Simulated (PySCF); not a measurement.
## Electronic structure of C₃H₁₂FNSi₂ in real space

Input file:

```
{"job": {"kind": "nmr", "xc": "PBE0", "basis": "pcSseg-1"}, "charge": 0, "multiplicity": 1}
C     -2.196571     0.515575     1.394496
N     -1.923780     0.952936     0.040489
Si    -1.259512    -0.041364    -1.190606
C      0.393447    -0.747881    -0.508043
F      0.105252    -1.726639     0.450841
C      1.307489     0.295517     0.113389
Si     2.874434    -0.458705     0.891769
H     -3.204956     0.103398     1.503241
H     -1.484323    -0.255527     1.674346
H     -2.092103     1.356762     2.083938
H     -2.569832     1.672510    -0.248497
H     -0.974461     0.874400    -2.294624
H     -2.059664    -1.195238    -1.626705
H      0.932747    -1.291030    -1.293508
H      1.570587     1.007977    -0.668940
H      0.747560     0.849987     0.867645
H      3.624082    -1.164364    -0.152149
H      2.515395    -1.379486     1.966984
H      3.684405     0.640426     1.424231
```

Run with:

```sh
OMP_NUM_THREADS=1 python probes_run.py task.json out
```

Geometry: GFN2-xTB.

Method: PBE0/pcSseg-1, SCF density, gas phase, non-relativistic in PySCF.

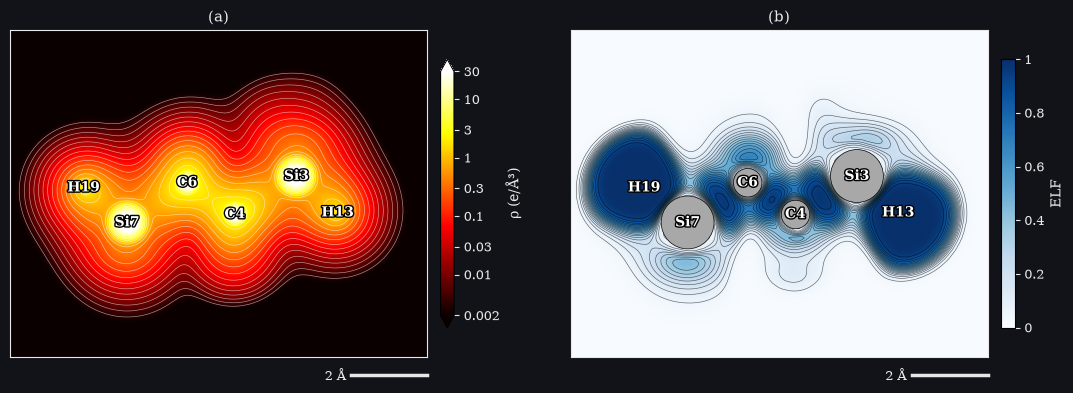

Figure 1. (a) electron density; (b) electron localisation function on the plane of atoms C6, Si7 and H19. Grey discs cover the atomic cores in the ELF map.

Interpret the plot.

Atoms in the plane: Si, C and H.
C–C (1.52 Å): the density is about 1.7 e/Å³ at the midpoint; the ELF peaks at about 0.95 between the atoms (a covalent bond).
C–Si (1.91 Å): ρ is about 0.91 e/Å³ halfway; the ELF peaks at about 0.95 between the atoms (a covalent bond).

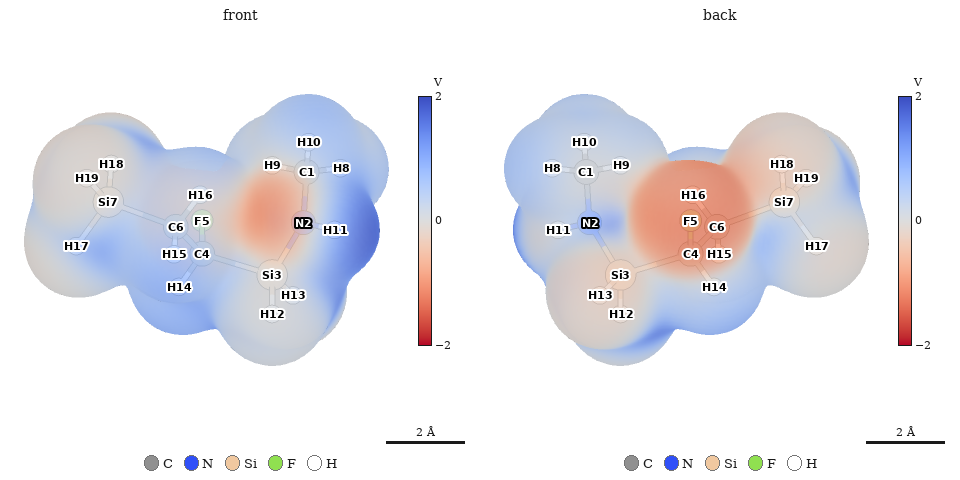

Figure 2. The electrostatic potential painted on the density surface at 0.002 e/bohr³, seen from the front and from behind; red is negative and blue positive.

Describe the electrostatic potential map.

The most negative region (about −1.1 V, or −25 kcal/mol for a unit charge) lies over F5, the most positive (about +1.6 V, or +37 kcal/mol for a unit charge) over H11.

What dipole moment does the calculation give?

Its dipole moment is 2.02 D.

Cost: the PBE0/pcSseg-1 NMR shielding run behind this (19 atoms in its input) took 38 s on one thread of Arm Neoverse V1, with a peak memory of 0.86 GiB. The host was shared with other jobs.
